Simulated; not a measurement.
## C2H6In (SMILES C[In]C): the energy, rung by rung

C2H6In: 9 atoms, total charge 0, spin state doublet. SMILES: `C[In]C`. Geometry: optimised at wB97X-V/def2-SVP.

| atom | x (Å) | y (Å) | z (Å) |
| --- | --- | --- | --- |
| C | 0.4570 | 1.8147 | 0.1786 |
| In | 0.2802 | 0.0508 | -1.1241 |
| C | -0.4489 | -1.8132 | -0.2111 |
| H | -0.5321 | 2.0430 | 0.6118 |
| H | 0.8261 | 2.7011 | -0.3579 |
| H | 1.1486 | 1.5826 | 1.0069 |
| H | -1.4528 | -1.6378 | 0.2128 |
| H | -0.5045 | -2.6430 | -0.9310 |
| H | 0.2264 | -2.0983 | 0.6140 |

Each level gives the dissociation energy of the In2–C1 bond into singlet CH3In and doublet CH3 (shapes relaxed at wB97X-V/def2-SVP, no zero-point term) (eV). The values are calculated.

| level | kind | program | value (eV) | less CCSD(T)/def2-TZVP | CPU time (all runs) |
| --- | --- | --- | --- | --- | --- |
| UHF/def2-TZVP (core potential) | Hartree–Fock | unnamed code | 0.64 | -0.54 | 3.4 s |
| USVWN5/def2-TZVP (core potential) | LDA | unnamed code | 1.74 | +0.56 | 2.6 s |
| U-r2SCAN/def2-TZVP (core potential) | meta-GGA | unnamed code | 1.21 | +0.03 | 11 s |
| UPBE0-D4/def2-TZVP (core potential) | global hybrid | unnamed code | 1.27 | +0.09 | 5.9 s |
| U-wB97M-V/def2-TZVP (core potential) | range-separated hybrid | unnamed code | 1.28 | +0.10 | 20 s |
| UB2PLYP/def2-TZVP (core potential) | double hybrid | unnamed code | 1.08 | -0.10 | 9.3 s |
| UMP2/def2-TZVP (core potential) | perturbation theory | unnamed code | 1.26 | +0.08 | 6.1 s |
| UCCSD(T)/def2-TZVP (core potential) | coupled cluster or CI | unnamed code | 1.18 | 0.00 | 2.4 min |

Differences are taken from UCCSD(T)/def2-TZVP (core potential) for orientation; it has basis-set and higher-order errors of its own. Spin-orbit coupling, which can split open shells on such heavy atoms by tenths of an eV, is left out. The values span 0.64 to 1.74 eV. Hartree–Fock misses the correlation of the electron pair that is broken and comes out low. A fragment with an even electron count was run as a singlet and may have a lower triplet. Measured bond enthalpies also hold zero-point and thermal terms, a few tenths of an eV less. In the correlated wave-function rows the outer d shell of In is correlated, in sets not made for it. CPU times are rough (shared hosts): they show what a rung costs within a factor of a few.

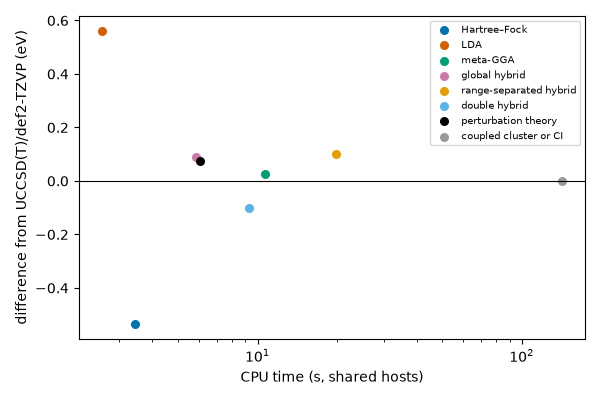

Difference from UCCSD(T)/def2-TZVP against processor time, one point a level.
